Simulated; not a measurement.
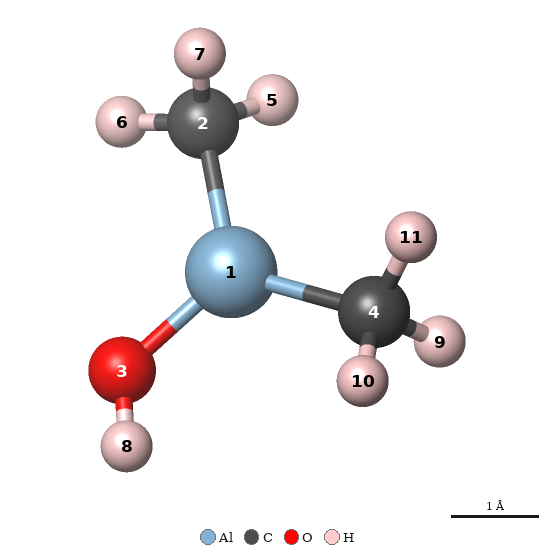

Numbered structure. Computed geometry: PBE0-D4/def2-TZVP optimisation.

Give the bond lengths.

```tsv
bond	length (Å)
Al1–C2	1.945
Al1–O3	1.705
Al1–C4	1.954
C2–H5	1.095
C2–H6	1.092
C2–H7	1.095
O3–H8	0.955
C4–H9	1.096
C4–H10	1.093
C4–H11	1.094
```

The PBE0-D4/def2-TZVP relaxation behind this (11 atoms in its input) needed 55 s on 4 threads of Arm Neoverse V1. The host was shared with other jobs. The program was a development build.
